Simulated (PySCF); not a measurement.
**Geometry relaxation of CH$_{9}$ClOSi$_{3}$**

The run: geometry relaxation of CH$_{9}$ClOSi$_{3}$, SMILES [SiH3]OC([SiH3])([SiH3])Cl. Method and program: PBE0-D3(BJ)/def2-SVP geometry optimisation, gas phase (PySCF 2.14.0).

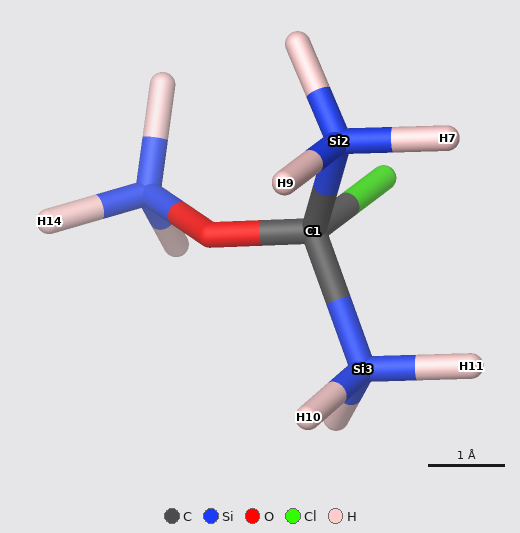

The structure as given in the input (stick view, seen at a tilt; atoms are numbered from 1 in the order of the input). Bond lengths as drawn: C–Cl 1.83 Å, C–O 1.40 Å, C–Si 1.92 to 1.95 Å, H–Si 1.45 to 1.48 Å and O–Si 1.61 Å.

The input
```
{"job": {"xc": "PBE0", "basis": "def2-SVP", "d3": "d3bj", "grid": 2, "kind": "geom", "shake": 0.01}, "charge": 0, "multiplicity": 1}
C     -0.371836     0.057935     0.008659
Si    -1.232355    -1.084077     1.283165
Si    -0.735857     1.973532     0.057249
O      1.015589    -0.114110     0.058285
Si     2.015538    -0.780019    -1.014917
Cl    -1.043424    -0.450341    -1.610973
H     -2.659160    -0.890008     1.162310
H     -0.818814    -2.440291     0.947548
H     -0.730798    -0.689953     2.623615
H     -0.197797     2.457114     1.352763
H     -2.166881     2.167373    -0.041862
H      0.007697     2.576445    -1.049077
H      1.643066    -2.153285    -1.312782
H      3.209599    -0.636870    -0.198606
H      2.054508    -0.018816    -2.250707
```

The first line tells a small driver script what to run in PySCF; the rest is the geometry in Å.

Launched with:
```bash
OMP_NUM_THREADS=1 python <driver script> task.json out
```

Output
```
step   0  E = -1446.26290588  max force = 0.043396
step   1  E = -1446.27353198  max force = 0.004586
step   2  E = -1446.27387233  max force = 0.001409
step   3  E = -1446.27389582  max force = 0.000326
step   4  E = -1446.27389918  max force = 0.000223
optimisation converged
```

Trajectory as extended XYZ (Å, eV, eV/Å), 5 frames, from step=0 to step=4
```
15
Properties=species:S:1:pos:R:3:forces:R:3 step=0 energy=-39354.81822
C    -0.3718    0.0579    0.0087    0.1713   0.7623   0.1598
Si   -1.2324   -1.0841    1.2832    0.9205   0.6941  -0.0926
Si   -0.7359    1.9735    0.0573    0.7598  -1.1584   0.5498
O     1.0156   -0.1141    0.0583   -2.2315   0.9902   1.6048
Si    2.0155   -0.7800   -1.0149    0.9548  -0.4707  -0.6632
Cl   -1.0434   -0.4503   -1.6110   -0.1849  -0.2313  -0.4695
H    -2.6592   -0.8900    1.1623   -0.9208   0.0573   0.0167
H    -0.8188   -2.4403    0.9476    0.1096  -0.6624  -0.0766
H    -0.7308   -0.6899    2.6236   -0.0376  -0.0276   0.2051
H    -0.1978    2.4571    1.3528   -0.0256   0.1946   0.1608
H    -2.1669    2.1674   -0.0419   -0.8353   0.2294  -0.0607
H     0.0077    2.5764   -1.0491    0.1918   0.2343  -0.4243
H     1.6431   -2.1533   -1.3128   -0.0134  -0.7942  -0.1557
H     3.2096   -0.6369   -0.1986    0.9473  -0.2104  -0.0364
H     2.0545   -0.0188   -2.2507    0.1940   0.3928  -0.7179
15
Properties=species:S:1:pos:R:3:forces:R:3 step=1 energy=-39355.10737
C    -0.7495   -0.0291   -0.3408   -0.0834  -0.1250  -0.0184
Si   -1.6040   -1.1613    0.9422   -0.0035  -0.1147  -0.0076
Si   -1.1156    1.8378   -0.1960    0.0017   0.1971  -0.1758
O     0.6227   -0.2096   -0.2580    0.1921  -0.0184   0.0019
Si    1.7045   -0.9015   -1.3501   -0.0110  -0.0311   0.0090
Cl   -1.4126   -0.5622   -1.9996    0.0642   0.1077   0.2358
H    -3.0808   -0.9912    0.8629   -0.0496   0.0142  -0.0142
H    -1.2168   -2.5687    0.6374    0.0018  -0.0003   0.0088
H    -1.1344   -0.7883    2.3116    0.0207   0.0237  -0.0476
H    -0.6135    2.3498    1.1154    0.0214  -0.0797  -0.0176
H    -2.5815    2.0918   -0.2887   -0.0289  -0.0389  -0.0031
H    -0.3981    2.5086   -1.3200   -0.0089   0.0209   0.0425
H     1.3531   -2.3230   -1.6282   -0.0259   0.0106  -0.0416
H     3.0224   -0.8533   -0.6588   -0.0672   0.0518   0.0577
H     1.7786   -0.1100   -2.6093   -0.0235  -0.0179  -0.0299
15
Properties=species:S:1:pos:R:3:forces:R:3 step=2 energy=-39355.11663
C    -0.7419   -0.0263   -0.3309   -0.0516  -0.0174  -0.0065
Si   -1.6022   -1.1681    0.9412   -0.0089  -0.0094   0.0013
Si   -1.1125    1.8464   -0.2045   -0.0090   0.0284  -0.0420
O     0.6317   -0.2087   -0.2514    0.0725   0.0060   0.0332
Si    1.6988   -0.9060   -1.3518    0.0020  -0.0063   0.0169
Cl   -1.4034   -0.5506   -1.9806   -0.0043   0.0178   0.0156
H    -3.0812   -0.9962    0.8550    0.0022   0.0005  -0.0064
H    -1.2112   -2.5747    0.6379    0.0013   0.0066  -0.0036
H    -1.1314   -0.7883    2.3062    0.0066   0.0012   0.0032
H    -0.6118    2.3401    1.1121    0.0129  -0.0060   0.0089
H    -2.5820    2.0849   -0.2999    0.0008  -0.0183  -0.0028
H    -0.3933    2.5281   -1.3188   -0.0016  -0.0016   0.0126
H     1.3416   -2.3264   -1.6296   -0.0076   0.0057  -0.0270
H     3.0082   -0.8444   -0.6492   -0.0085   0.0121   0.0121
H     1.7651   -0.1201   -2.6158   -0.0068  -0.0193  -0.0155
15
Properties=species:S:1:pos:R:3:forces:R:3 step=3 energy=-39355.11727
C    -0.7397   -0.0237   -0.3285   -0.0155   0.0006  -0.0029
Si   -1.6009   -1.1678    0.9406   -0.0005   0.0067   0.0054
Si   -1.1122    1.8492   -0.2054   -0.0022  -0.0025   0.0035
O     0.6353   -0.2065   -0.2482    0.0151   0.0089   0.0168
Si    1.6972   -0.9088   -1.3503    0.0036  -0.0042   0.0063
Cl   -1.4021   -0.5439   -1.9777   -0.0035  -0.0006  -0.0101
H    -3.0797   -0.9961    0.8513    0.0027  -0.0011  -0.0013
H    -1.2079   -2.5726    0.6336    0.0007   0.0000  -0.0024
H    -1.1303   -0.7897    2.3066   -0.0002  -0.0033   0.0000
H    -0.6121    2.3401    1.1131    0.0014   0.0041  -0.0013
H    -2.5829    2.0784   -0.3029    0.0015  -0.0042  -0.0003
H    -0.3930    2.5334   -1.3172    0.0017   0.0005   0.0005
H     1.3362   -2.3281   -1.6289   -0.0027   0.0010  -0.0093
H     3.0059   -0.8437   -0.6468   -0.0007   0.0011   0.0002
H     1.7607   -0.1306   -2.6194   -0.0014  -0.0070  -0.0051
15
Properties=species:S:1:pos:R:3:forces:R:3 step=4 energy=-39355.11736
C    -0.7384   -0.0211   -0.3278   -0.0009  -0.0004  -0.0010
Si   -1.5994   -1.1670    0.9397    0.0000   0.0027   0.0007
Si   -1.1125    1.8513   -0.2047    0.0011  -0.0058   0.0053
O     0.6371   -0.2043   -0.2465   -0.0004   0.0115   0.0063
Si    1.6959   -0.9113   -1.3487    0.0012  -0.0065  -0.0030
Cl   -1.3999   -0.5401   -1.9780   -0.0023  -0.0005  -0.0055
H    -3.0781   -0.9967    0.8491    0.0001  -0.0008   0.0005
H    -1.2047   -2.5708    0.6297    0.0000  -0.0006  -0.0008
H    -1.1297   -0.7917    2.3066   -0.0003  -0.0014   0.0000
H    -0.6138    2.3435    1.1140   -0.0007   0.0029  -0.0014
H    -2.5836    2.0762   -0.3035    0.0002   0.0002   0.0005
H    -0.3935    2.5368   -1.3157    0.0009   0.0006  -0.0011
H     1.3310   -2.3300   -1.6260   -0.0003  -0.0004  -0.0003
H     3.0055   -0.8464   -0.6470    0.0002  -0.0012  -0.0007
H     1.7586   -0.1386   -2.6213    0.0011  -0.0003   0.0005
```

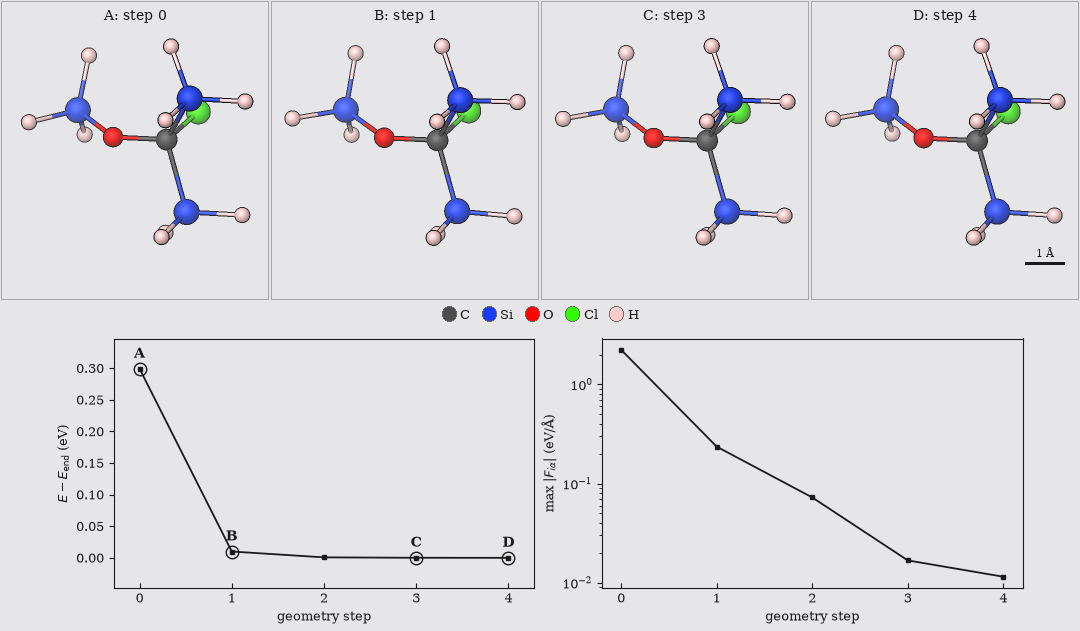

Frames of the relaxation (ball-and-stick view, seen at a tilt) above the curves, on which the letters mark them (steps are counted from 0).

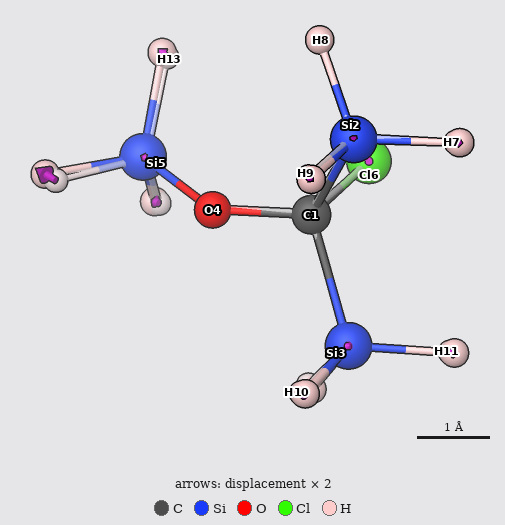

Start (faint) and end (solid) with the displacements as pink arrows, magnified 2 times (ball-and-stick view, seen at a tilt). The two geometries are laid on each other by the best rigid fit. After 4 geometry steps the energy has fallen by 0.299 eV. The largest force component goes from 2.2 to 0.011 eV/Å. The largest move after the best rigid fit is that of H14, 0.22 Å. By element the largest moves are H 0.22 Å, Si 0.05 Å, Cl 0.04 Å, C 0.04 Å, O 0.04 Å. Among the contacts that change: O4–Si5 1.611 → 1.684 Å, Si2–H7 1.445 → 1.491 Å, C1–Si3 1.950 → 1.913 Å, Si2–H8 1.457 → 1.491 Å. Among the angles that change: O4–Si5–H14 95.5° → 103.1°, H13–Si5–H14 114.7° → 110.2°, H14–Si5–H15 113.8° → 110.1°. (Atoms are counted from 1 in the order of the input.)

Summary

- outcome: converged
- total energy: −1446.273899 hartree
- dipole moment: 0.42 D
- point group: C1
- hardware: 1 CPU thread, shared host
- wall time: 48 s
- peak memory: 0.77 GiB

Hardware: one thread of Intel Xeon 6975P-C. The machine was shared with other jobs.
